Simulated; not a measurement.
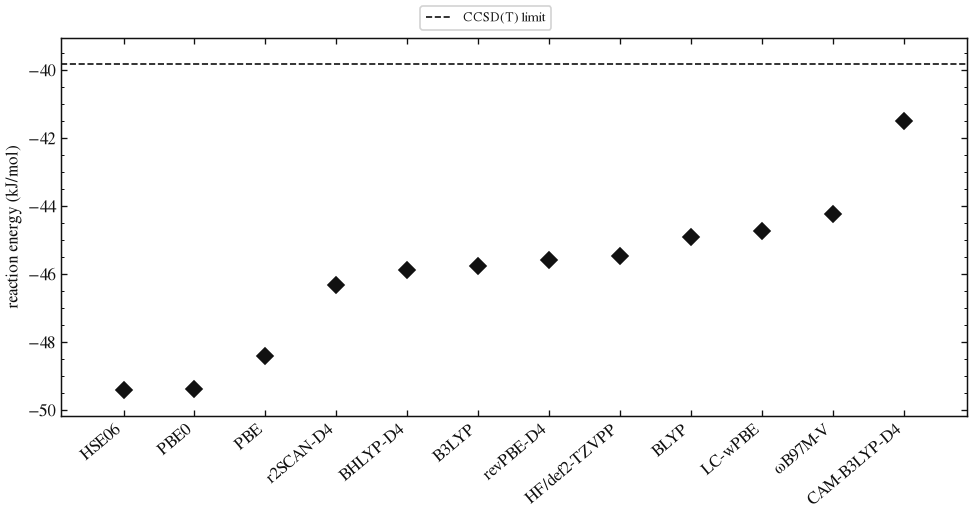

Electronic reaction energy of CH₉GeNSi (C[N]([SiH3])[GeH3]) + SiH₃SOF (O[SiH](F)S) → GeSiH₅SOF (O[SiH](F)[S][GeH3]) + CH₇NSi (CN[SiH3]) (SMILES in brackets) at several levels (functionals in def2-TZVPP unless a basis is named), isolated molecules at PBE0-D4 triple-zeta geometries, minima by their frequencies, no zero-point or thermal terms. The line is frozen-core CCSD(T) at the basis limit (MP2 extrapolated from triple and quadruple zeta, plus CCSD(T) less MP2 in a smaller set). No dispersion term is added to HSE06, PBE0, PBE, B3LYP, BLYP and LC-wPBE.

What range do the values span, the line included?

Answer. From −49.4 kJ/mol (HSE06) to −39.8 kJ/mol (CCSD(T) limit).

Give the values.

Answer.
| level | kJ/mol | less CCSD(T) limit |
| --- | --- | --- |
| HSE06 | −49.4 | −9.6 |
| PBE0 | −49.4 | −9.5 |
| PBE | −48.4 | −8.6 |
| r2SCAN-D4 | −46.3 | −6.5 |
| BHLYP-D4 | −45.9 | −6.1 |
| B3LYP | −45.8 | −5.9 |
| revPBE-D4 | −45.6 | −5.8 |
| HF/def2-TZVPP | −45.5 | −5.6 |
| BLYP | −44.9 | −5.1 |
| LC-wPBE | −44.7 | −4.9 |
| ωB97M-V | −44.2 | −4.4 |
| CAM-B3LYP-D4 | −41.5 | −1.7 |
| CCSD(T) limit | −39.8 | 0.0 |

Caveats: no scalar relativity up to krypton; outer-core shells are correlated without core-valence functions, which makes the correlated values less sure; one conformer of each flexible molecule.
